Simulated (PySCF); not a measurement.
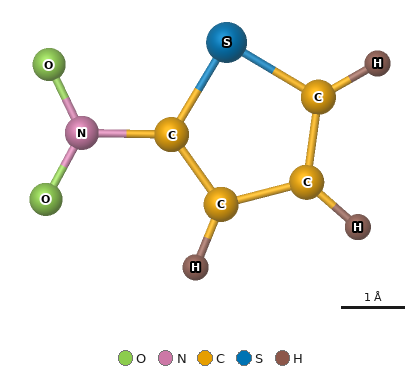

The structure (ball-and-stick view, seen on its broad side). Bond lengths as drawn: C–C 1.37 to 1.42 Å, C–H 1.09 Å, C–N 1.44 Å, C–S 1.71 to 1.72 Å and N–O 1.21 Å.

## Core-level calculation of C4H3NO2S

System: C4H3NO2S.
Method: delta-SCF UKS SCAN, pcX-2 on the ionised atom, pcseg-1 elsewhere, spin-free X2C (PySCF 2.14.0).

Figures and captions count atoms from 1; the log counts them from 0 in places.

## Input
```
{"job": {"kind": "xps"}, "charge": 0, "multiplicity": 1}
O      2.430473     1.472737    -0.798066
N      2.008944     0.348797    -0.613447
O      2.636466    -0.678216    -0.746522
C      0.637604     0.233769    -0.202983
C     -0.035647    -0.927926     0.078104
C     -1.375108    -0.658898     0.449463
C     -1.662105     0.686536     0.431696
S     -0.322404     1.649384    -0.025168
H      0.435956    -1.907724     0.013268
H     -2.102859    -1.424664     0.718956
H     -2.611433     1.165661     0.670344
```

The first line tells a small driver script what to run in PySCF; the rest is the geometry in Å.

Command:
```bash
OMP_NUM_THREADS=1 python <driver script> task.json out
```

## Log
```
ground state, core basis on atom 0 (O), 162 functions
  cycle   1  E = -758.25602258  |g| = 1.15e+00
  cycle   2  E = -757.37963088  |g| = 2.47e+00
  cycle   3  E = -758.46175613  |g| = 3.86e-01
  cycle   4  E = -758.46917178  |g| = 3.58e-01
  cycle   5  E = -758.49252399  |g| = 1.20e-01
  cycle   6  E = -758.49585454  |g| = 3.16e-02
  cycle   7  E = -758.49608113  |g| = 1.48e-02
  cycle   8  E = -758.49613928  |g| = 4.90e-03
  cycle   9  E = -758.49614614  |g| = 1.15e-03
  cycle  10  E = -758.49614752  |g| = 5.01e-04
[... 159 cycles left out ...]
  cycle   4  E = -752.23570000  |g| = 3.73e-01
  cycle   5  E = -752.21004041  |g| = 4.31e-01
  cycle   6  E = -752.30142977  |g| = 1.30e-01
  cycle   7  E = -752.30860182  |g| = 5.30e-02
  cycle   8  E = -752.30948812  |g| = 3.19e-02
  cycle   9  E = -752.30984058  |g| = 1.58e-02
  cycle  10  E = -752.30994766  |g| = 4.32e-03
  cycle  11  E = -752.30995711  |g| = 1.65e-03
  cycle  12  E = -752.30995826  |g| = 7.17e-04
  cycle  13  E = -752.30995793  |g| = 3.60e-04
  E(ion) = -752.33569755 Eh   <S^2> = 0.7540   hole on atom = 1.001   binding energy = 171.476 eV
  2p3/2 = 170.934 eV   2p1/2 = 172.170 eV
```

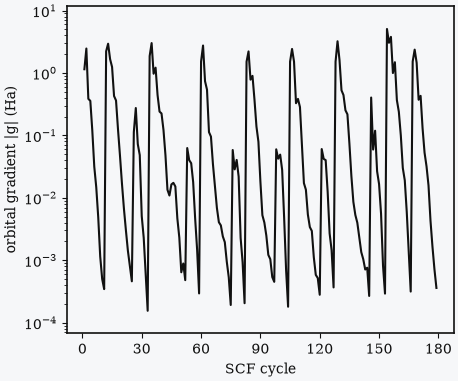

Convergence of the self-consistent field: orbital gradient |g| against the SCF cycle. All cycles printed in the log are drawn one after another.

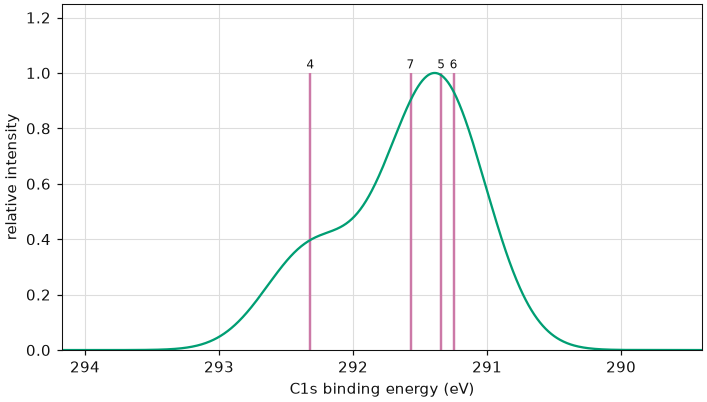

C1s binding energies by ΔSCF of the atoms computed, labelled by atom number, with a Gaussian envelope of 0.8 eV full width. They run from 291.25 eV (atom 6) to 292.32 eV (atom 4).

## Results in brief

| quantity | value |
| --- | --- |
| outcome | converged |
| hardware | 1 CPU thread, shared host |
| wall time | 60 s |
| peak memory | 0.7 GiB |

## Remarks

The core-hole state is spin-contaminated.

Hardware: one thread of Arm Neoverse V2. The machine was shared with other jobs.
